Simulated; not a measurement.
# Layer-resolved density of states of 1T-GeTe₂ under 2H-VTe₂

The density of states of 1T-GeTe₂ under 2H-VTe₂, projected onto the atoms of each layer (PBE-D4, 18 × 18 k-points in the plane). Symbols along the top name the layers, the dashed line is the Fermi level. The brightest or darkest 1 % of values share one colour.

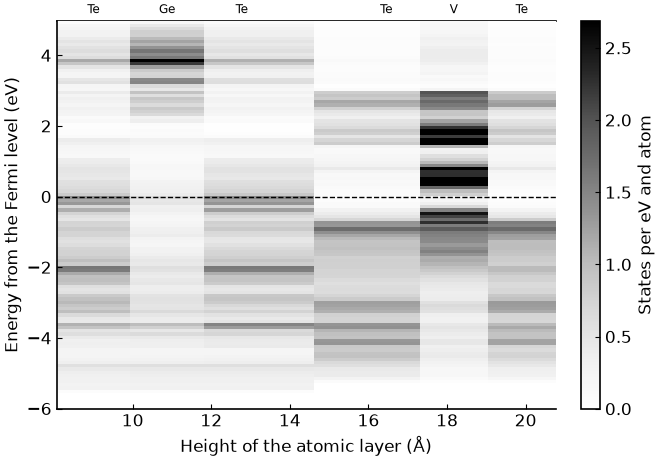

Within 1 eV of the Fermi level the V layer at 18.2 Å has the most states, 1.67 per eV and atom, and the Ge layer at 10.9 Å the fewest, 0.29. Spin–orbit coupling is left out. Both sheets share one cell in the plane, so at least one of them is strained.

Unless a measurement is named, the values are calculated.

The run (SCF, bands and DOS, PBE-D4, spin-polarised, VGeTe4, 6 atoms, k-mesh 18×18×1, cutoff 420 eV) took 100 s on 4 threads of Arm Neoverse V1, shared host.
